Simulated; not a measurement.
# Surface bands of Mg(0001), 11 layers

Wanted: the surface levels of Mg(0001), 11 layers, and its levels against the vacuum.

Method: plane-wave DFT, PBE, built-in PAW.

## (1) The starting structure

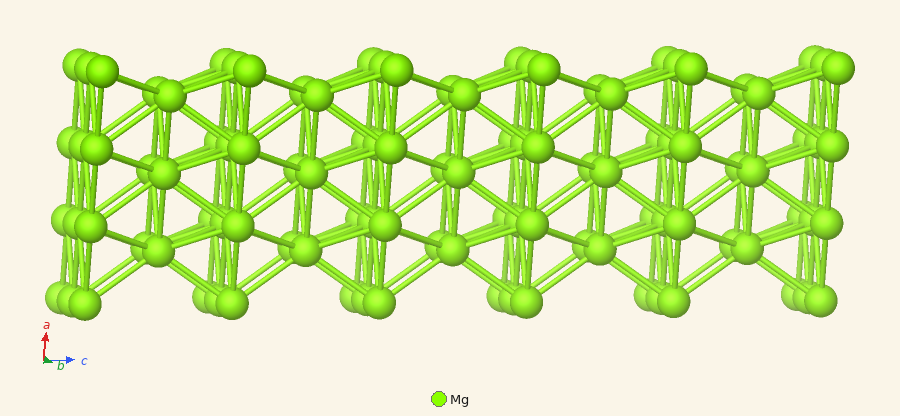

Start, viewed from the side, with the c axis across the page; magnesium green. 3×2×1 cells are drawn. Some periodic images of atoms are drawn too.

The cell holds 11 atoms: 11 Mg. Its edges and angles: a = 3.210 Å, b = 3.210 Å, c = 44.065 Å, α = 90.0°, β = 90.0°, γ = 60.0°. Vacuum lies along c.

## (2) Relaxing the slab

The structure is relaxed first, because levels and dipoles at a surface follow the positions of the outer atoms.

input.yaml reads:

```yaml
crystal:
  lattice:
    - [3.21, 0.0, 0.0]
    - [1.605, 2.7799415461, 0.0]
    - [0.0, 0.0, 44.0652]
  atoms:
    - { symbol: Mg, position: [0.0, 0.0, 0.2042428038] }
    - { symbol: Mg, position: [0.6666666667, 0.6666666667, 0.2633942431] }
    - { symbol: Mg, position: [0.0, 0.0, 0.3225456823] }
    - { symbol: Mg, position: [0.6666666667, 0.6666666667, 0.3816971215] }
    - { symbol: Mg, position: [0.0, 0.0, 0.4408485608] }
    - { symbol: Mg, position: [0.6666666667, 0.6666666667, 0.5] }
    - { symbol: Mg, position: [0.0, 0.0, 0.5591514392] }
    - { symbol: Mg, position: [0.6666666667, 0.6666666667, 0.6183028785] }
    - { symbol: Mg, position: [0.0, 0.0, 0.6774543177] }
    - { symbol: Mg, position: [0.6666666667, 0.6666666667, 0.7366057569] }
    - { symbol: Mg, position: [0.0, 0.0, 0.7957571962] }
kpoints:
  mp_grid: { grid: [18, 18, 1] }
hamiltonian:
  xc: pbe
scf:
  occupations: { method: fermi_dirac, width: 0.1 }
  convergence: { dr2_threshold: 1.0e-08 }
efield:
  axis: 3
  dipole_correction: true
  ramp_position: 0.97
  ramp_width: 0.06
relax:
  f_tol: 0.01
  max_steps: 60
  constraints: [{ sites: [3, 4, 5, 6, 7] }]
output:
  write_potential: true
  write_density: true
  volumetric_format: npy
```

On the command line:

```sh
$ dft run input.yaml --threads 4 --pin off --max-ram 6144MiB --backend cpu --events-out ev --progress --plain --runs-dir out
```

Numbers of over 12 decimals in the logs are rounded to 6 here.

The program printed:

```text
Engine: dft, aarch64-unknown-linux-gnu
Pseudopotentials: kind: paw
Pseudopotential: Mg, paw, valence charge 10, recommended cutoff 420 eV (normal), Mg.paw
Functional definition: PBE
  parameter kappa = 0.804
  parameter beta = 0.066725
  exchange = pbe_x(kappa = kappa, mu = beta*pi^2/3)
  correlation = pbe_c(beta = beta)
Crystal: 11 atoms, lattice volume = 393.221 Å³
Basis set: ecut = 420 eV, 7827 PW (Γ), exchange–correlation on 48×48×600 points (8 copies of the dense FFT grid, shifted against one another)
Bands: 66, of which v1, the nominal top of the filled ones, is band 55 counted from 1 (54 counted from 0)
Symmetry: 6 space group operations
k-points: 37 of 324 (time reversal used)
Non-local potential: Mg, projectors of the file, l = 0: 3, l = 1: 2, l = 2: 1
PAW form: soft (Blöchl's): semilocal exchange-correlation on the pseudo side does not see the compensation charge
PAW one-centre angular grid: Mg, 110 points (default); XC on 64 Gauss nodes
Initial density: superposition of atomic densities (neutral atoms: chi_scale 0, normalization atom), corrected by the library's trained network
Initial wavefunctions: pseudopotential atomic-orbital guess
Functional: x = pbe(κ = 0.804, μ = 0.219515), c = pbe(β = 0.066725)
SCF iter   1: F=—  HF=-21161.291218 eV  |F-HF|=—  |Δ(HF+E_count)|=         —  Δρ=8.95e-4  dr2=2.34e-1  ethr=1.77e-3  p=0.000 e·Å  D=1.80e-13 V/Å  ΔV_dip=-0.00 eV  dr2_dipole=3.99e-9  V_vac-E_F(+/−)=3.71/3.71 eV  ⟨swp⟩=13.2  Hψ=12419  notcnv=0  defer=19
efield: sawtooth ramp at fractional position 0.9700 (set: `efield.ramp_position`, or a place that a band, a saddle search or an elastic batch's reference lends), width 0.0600; the density the first Hamiltonian is built on has a dipole p = 0.000 e·Å; the dipole correction subtracts the counter field D = 1.80e-13 V/Å, which shifts the + side's vacuum level by -0.00 eV against the − side's; the planar-averaged density in the ramp window peaks in size at 2.6e-5 e/Å³
preconditioner: auto → LDOS  [metal: Δε(μ)=0.018 eV  Ē_g=4.880 eV  σ=0.100 eV  W_gap=0.04  n_scr=30 (ndim 8)  ℏωp=8.8 eV  f_vac=0.323  D(μ)=4.98/eV (n_scr^D=20)  β→1.0]
SCF iter   2: F=—  HF=-21161.290311 eV  |F-HF|=—  |Δ(HF+E_count)|=   9.07e-4  Δρ=3.04e-4  dr2=1.43e-2  ethr=2.13e-4  p=-0.000 e·Å  D=-3.36e-6 V/Å  ΔV_dip=0.00 eV  dr2_dipole=1.40e-9  V_vac-E_F(+/−)=3.74/3.74 eV  ⟨swp⟩=1.5  Hψ=2885  notcnv=0  defer=22
SCF iter   3: F=—  HF=-21161.289791 eV  |F-HF|=—  |Δ(HF+E_count)|=   5.20e-4  Δρ=1.18e-4  dr2=5.29e-4  ethr=1.30e-5  p=-0.000 e·Å  D=-3.22e-6 V/Å  ΔV_dip=0.00 eV  dr2_dipole=1.88e-8  V_vac-E_F(+/−)=3.71/3.71 eV  ⟨swp⟩=2.0  Hψ=2785  notcnv=0  defer=22
SCF iter   4: F=—  HF=-21161.289770 eV  |F-HF|=—  |Δ(HF+E_count)|=   2.16e-5  Δρ=1.91e-5  dr2=4.23e-5  ethr=4.81e-7  p=-0.000 e·Å  D=-1.19e-6 V/Å  ΔV_dip=0.00 eV  dr2_dipole=1.88e-9  V_vac-E_F(+/−)=3.71/3.71 eV  ⟨swp⟩=2.1  Hψ=2785  notcnv=0  defer=22
SCF iter   5: F=—  HF=-21161.289836 eV  |F-HF|=—  |Δ(HF+E_count)|=   6.63e-5  Δρ=6.90e-6  dr2=4.61e-6  ethr=3.84e-8  p=-0.000 e·Å  D=-2.06e-7 V/Å  ΔV_dip=0.00 eV  dr2_dipole=1.58e-11  V_vac-E_F(+/−)=3.71/3.71 eV  ⟨swp⟩=1.6  Hψ=2474  notcnv=0  defer=22
SCF iter   6: F=—  HF=-21161.289740 eV  |F-HF|=—  |Δ(HF+E_count)|=   9.63e-5  Δρ=1.86e-6  dr2=1.97e-7  ethr=4.19e-9  p=-0.000 e·Å  D=-1.07e-7 V/Å  ΔV_dip=0.00 eV  dr2_dipole=7.81e-12  V_vac-E_F(+/−)=3.71/3.71 eV  ⟨swp⟩=1.9  Hψ=2603  notcnv=0  defer=22
SCF iter   7: F=-21161.289740 eV  HF=-21161.289740 eV  |F-HF|=7.46e-10  |Δ(HF+E_count)|=   1.32e-8  Δρ=3.33e-7  dr2=7.57e-10  ethr=9.09e-12  p=-0.000 e·Å  D=-2.47e-8 V/Å  ΔV_dip=0.00 eV  dr2_dipole=8.19e-13  V_vac-E_F(+/−)=3.71/3.71 eV  ⟨swp⟩=8.2  Hψ=15144  notcnv=0
SCF 1 converged in 7 iterations: F = -21161.289740 eV  dr2 = 7.57e-10
  greatest PAW one-centre occupation: 1.000 electrons in one spin orbital (limit 2), on the Mg atom at site 1 (counted from 0), in its partial waves of l = 0
relax step   1: F+E_penalty+E_count = -21161.28973965 eV  Δ(F+E_penalty+E_count) = +0.000e0 eV  max|allowed force component| = 3.990e-2 eV/Å  Δτ_max = 0.0000 Å  (7 SCF iters, accepted)
Initial density: handed on by an earlier stage of this run
Initial wavefunctions: those handed on with the density
iter 1 solved again at ethr=1.54e-5 eV; its pass at ethr=3.10e-3 eV (dr2=1.69e-2 eV) is discarded
SCF iter   1: F=—  HF=-21161.291187 eV  |F-HF|=—  |Δ(HF+E_count)|=         —  Δρ=3.11e-4  dr2=6.17e-3  ethr=1.54e-5  p=-0.000 e·Å  D=-2.47e-8 V/Å  ΔV_dip=0.00 eV  dr2_dipole=1.69e-12  V_vac-E_F(+/−)=3.71/3.71 eV  ⟨swp⟩=2.0  Hψ=7415  notcnv=0  defer=28
efield: sawtooth ramp at fractional position 0.9700 (set: `efield.ramp_position`, or a place that a band, a saddle search or an elastic batch's reference lends), width 0.0600; the density the first Hamiltonian is built on has a dipole p = -0.000 e·Å; the dipole correction subtracts the counter field D = -2.47e-8 V/Å, which shifts the + side's vacuum level by +0.00 eV against the − side's; the planar-averaged density in the ramp window peaks in size at 8.8e-7 e/Å³
preconditioner: auto → LDOS  [metal: Δε(μ)=0.002 eV  Ē_g=4.882 eV  σ=0.100 eV  W_gap=0.01  n_scr=30 (ndim 8)  ℏωp=8.8 eV  f_vac=0.323  D(μ)=4.95/eV (n_scr^D=20)  β→1.0]
SCF iter   2: F=—  HF=-21161.291072 eV  |F-HF|=—  |Δ(HF+E_count)|=   1.15e-4  Δρ=7.07e-5  dr2=7.21e-5  ethr=5.61e-6  p=0.000 e·Å  D=6.39e-8 V/Å  ΔV_dip=-0.00 eV  dr2_dipole=3.08e-13  V_vac-E_F(+/−)=3.70/3.70 eV  ⟨swp⟩=1.5  Hψ=2436  notcnv=0  defer=28
SCF iter   3: F=—  HF=-21161.291117 eV  |F-HF|=—  |Δ(HF+E_count)|=   4.50e-5  Δρ=1.85e-5  dr2=4.74e-6  ethr=6.55e-8  p=-0.000 e·Å  D=-9.76e-8 V/Å  ΔV_dip=0.00 eV  dr2_dipole=4.46e-12  V_vac-E_F(+/−)=3.70/3.70 eV  ⟨swp⟩=2.0  Hψ=2922  notcnv=0  defer=28
SCF iter   4: F=—  HF=-21161.291023 eV  |F-HF|=—  |Δ(HF+E_count)|=   9.37e-5  Δρ=4.24e-6  dr2=1.35e-7  ethr=4.31e-9  p=0.000 e·Å  D=3.10e-9 V/Å  ΔV_dip=-0.00 eV  dr2_dipole=1.41e-12  V_vac-E_F(+/−)=3.70/3.70 eV  ⟨swp⟩=2.1  Hψ=2818  notcnv=0  defer=28
SCF iter   5: F=—  HF=-21161.291023 eV  |F-HF|=—  |Δ(HF+E_count)|=   8.59e-8  Δρ=9.53e-7  dr2=1.09e-8  ethr=9.09e-12  p=-0.000 e·Å  D=-1.33e-8 V/Å  ΔV_dip=0.00 eV  dr2_dipole=3.09e-14  V_vac-E_F(+/−)=3.70/3.70 eV  ⟨swp⟩=10.1  Hψ=14623  notcnv=0
SCF iter   6: F=-21161.291023 eV  HF=-21161.291023 eV  |F-HF|=2.04e-10  |Δ(HF+E_count)|=   3.63e-9  Δρ=2.63e-7  dr2=5.60e-10  ethr=9.09e-12  p=-0.000 e·Å  D=-2.21e-9 V/Å  ΔV_dip=0.00 eV  dr2_dipole=2.32e-14  V_vac-E_F(+/−)=3.70/3.70 eV  ⟨swp⟩=8.2  Hψ=12513  notcnv=0
SCF 2 converged in 6 iterations: F = -21161.291023 eV  dr2 = 5.60e-10
  greatest PAW one-centre occupation: 1.000 electrons in one spin orbital (limit 2), on the Mg atom at site 9 (counted from 0), in its partial waves of l = 0
relax step   2: F+E_penalty+E_count = -21161.29102326 eV  Δ(F+E_penalty+E_count) = -1.284e-3 eV  max|allowed force component| = 8.733e-3 eV/Å  Δτ_max = 0.0312 Å  (6 SCF iters, accepted)
NSCF: frozen V_eff on 37 k-points
the band table was solved once a step of the walk had ended and its energy, with any forces and stress, was formed, with the checks that follow a solve (11662 applications of the Hamiltonian). They found nothing against the state; the energy, forces and stress were not computed again (output.eigenvalues in the input reference)
WARN: The output density's exchange-correlation potential varies sharply where the density is thin. Do not read a vacuum level from v_tot or v_xc, or from such a field of the output density. On a cell that repeats whose density bears no net charge and no dipole along the vacuum's axis use v_es (v_loc + v_h of the components); under efield.dipole_correction with no amplitude use v_es + v_field, which holds any externa [...]
SCF converged after 6 iterations
Free energy (F): -21161.291023 eV
Harris-Foulkes:  -21161.291023 eV  (|F-HF|=2.04e-10)
Internal energy: -21161.130270 eV  (E = F + TS)
E sigma→0 (E₀):  -21161.210647 eV
Entropy (-TS):   -0.160753 eV (-14.614 meV/atom)
Fermi energy:    2.344671 eV
Dipole field:    D = 0.000000 V/Å  (p = 0.000000 e·Å, saw-weighted, corrected)
Work function:   Φ+ = 3.7049 eV   Φ− = 3.7049 eV
Levels:          The Fermi level and band energies are counted from a zero that moves with the ramp; work functions are not
--- Per-component energies (eV) ---
  E_band       = -4297.568441
  E_kinetic    = 820.916113
  E_local      = -129970.539329  (includes V_loc(G=0)·N_el)
  E_nonlocal   = 1052.868182
  E_hartree    = 62256.296292
  E_xc         = -310.719227
  E_vxc        = -400.743708  (∫ρ·V_xc dr)
  E_paw        = -3218.523019  (= ΣΔE_a)
  E_vpaw       = -312.662447  (= ΣTr[D̂ρ^β])
  E_aug_tail   = -0.000039  (compensation charges beyond the density's cutoff)
  E_efield     = 0.000000  (sawtooth field / dipole correction)
  E_vefield    = -0.000000  (∫n·V_field dr)
  E_ewald      = 48208.570758
  E_smearing   = -0.160753  (= −TS)
  E_closure    = -0.000000  (closes the sum)
  Σ components = -21161.291023   (vs F -21161.291023, Δ=0.00e0)
--- Forces (eV/Å), atoms counted from 1 ---
  atom   1  Mg    -0.00000000     0.00000000    -0.00448836
  atom   2  Mg     0.00000000    -0.00000000     0.00873261
  atom   3  Mg     0.00000000     0.00000000     0.00133631
  atom   4  Mg    -0.00000000    -0.00000000     0.02503067
  atom   5  Mg     0.00000000     0.00000000     0.00172208
  atom   6  Mg     0.00000000    -0.00000000    -0.00000000
  atom   7  Mg    -0.00000000     0.00000000    -0.00172208
  atom   8  Mg    -0.00000000    -0.00000000    -0.02503050
  atom   9  Mg    -0.00000000     0.00000000    -0.00133664
  atom  10  Mg    -0.00000000    -0.00000000    -0.00873254
  atom  11  Mg     0.00000000     0.00000000     0.00448845
  max |Σ_I F_I| component: 8.99e-9 eV/Å
--- Band table (eV; the first three rows and the last of 37) ---
  k-point 0: bands = [... 51 lower, -1.9105, -1.2326, -0.4760, 0.3669, 0.9900, 2.0541, 3.0029, 3.9325, ... 7 higher]
  k-point 1: bands = [... 51 lower, -1.8516, -1.1741, -0.4179, 0.4250, 1.0456, 2.1106, 3.0589, 3.9881, ... 7 higher]
  k-point 2: bands = [... 51 lower, -1.6751, -0.9988, -0.2438, 0.5989, 1.2125, 2.2797, 3.2261, 4.1537, ... 7 higher]
  k-point 36: bands = [... 51 lower, 2.0956, 2.0964, 2.2684, 2.3427, 2.3636, 2.4553, 2.6979, 2.7198, ... 7 higher]
--- Relaxed structure (2 steps of the walk, 2 accepted, 0 SCFs on fresh bases) ---
  F+E_penalty+E_count = -21161.29102326 eV   max|allowed force component| = 8.733e-3 eV/Å
  atoms:
    - { symbol: Mg, position: [7.844163084539299e-19, 0, 0.204689] }
    - { symbol: Mg, position: [0.666667, 0.666667, 0.264103] }
    - { symbol: Mg, position: [7.4433744921167935e-19, 0, 0.322969] }
    - { symbol: Mg, position: [0.666667, 0.666667, 0.381697] }
    - { symbol: Mg, position: [0.0, 0.0, 0.440849] }
    - { symbol: Mg, position: [0.666667, 0.666667, 0.5] }
    - { symbol: Mg, position: [0.0, 0.0, 0.559151] }
    - { symbol: Mg, position: [0.666667, 0.666667, 0.6183028785] }
    - { symbol: Mg, position: [-7.44333056269918e-19, 0, 0.677031] }
    - { symbol: Mg, position: [0.666667, 0.666667, 0.735897] }
    - { symbol: Mg, position: [-7.844175884612652e-19, 0, 0.795311] }
```

Run time: 42 s. Hardware: 4 threads of Arm Neoverse V1, shared host; peak memory 1.3 GiB.

The steps of the relaxation:

| step | energy less that of the first step (eV) | largest force component (eV/Å) |
| --- | --- | --- |
| 1 | 0.0000 | 0.0399 |
| 2 | -0.0013 | 0.0087 |

The run keeps the 6 symmetry operations that it works with, so distortions that break them were not tested.

The atoms that moved most (Å):

| atom | dx | dy | dz | length |
| --- | --- | --- | --- | --- |
| Mg2 | 0.000 | 0.000 | 0.031 | 0.031 |
| Mg10 | 0.000 | 0.000 | -0.031 | 0.031 |
| Mg11 | 0.000 | 0.000 | -0.020 | 0.020 |
| Mg1 | 0.000 | 0.000 | 0.020 | 0.020 |
| Mg3 | 0.000 | 0.000 | 0.019 | 0.019 |
| Mg9 | 0.000 | 0.000 | -0.019 | 0.019 |

This step gave:

| Quantity | Value |
| --- | --- |
| energy at zero smearing | -21161.2106 eV |
| work function, upper face | 3.705 eV |

The relaxation took 2 steps and lowered the energy by 0.0013 eV; the largest force on the free atoms ends at 0.0087 eV/Å.

The work function of the upper face is 3.70 eV.

(Part 1 of 2 ends here.)

[Logs are printed without paths, hosts, clocks, repeated set-up lines and the standing remarks that a program may print on its own settings, such as how far it seeks lower states.]

[Hosts, paths, dates, database ids (printed as entryN), source tags and the programs' standing remarks are cut or masked in the printed files.]

[Maps of the electrostatic potential energy from the program leave out the sawtooth potential of an applied field or a dipole correction, so their vacuum need not be flat; planar profiles and work functions include it.]
